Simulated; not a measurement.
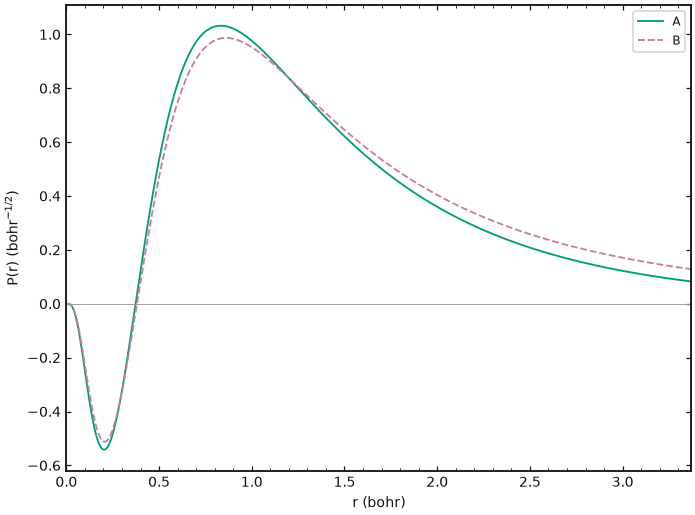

Two nuclei with the same 98 electrons, [Rn] 5f11 7s1 (high spin), were computed: Z = 98.5 with 98 electrons; Z = 99.5 with 98 electrons. Level of theory: scalar-relativistic Kohn-Sham, PBE, spin-polarised, spherical densities, finite nucleus. Computed with the in-house radial solver.

The plot shows P(r) = r R(r) of the 5f up orbital in both runs (large components where relativistic).

Q: Assign A and B.

Answer: A is Z = 99.5 with 98 electrons (⟨r⟩ = 1.10 bohr, eigenvalue −19.1 eV); B is Z = 98.5 with 98 electrons (⟨r⟩ = 1.20 bohr, eigenvalue −5.78 eV). The larger nuclear charge pulls the orbital in.

Cost: two timed runs behind this took 0.35 s of wall time each, on one thread (processor not recorded).
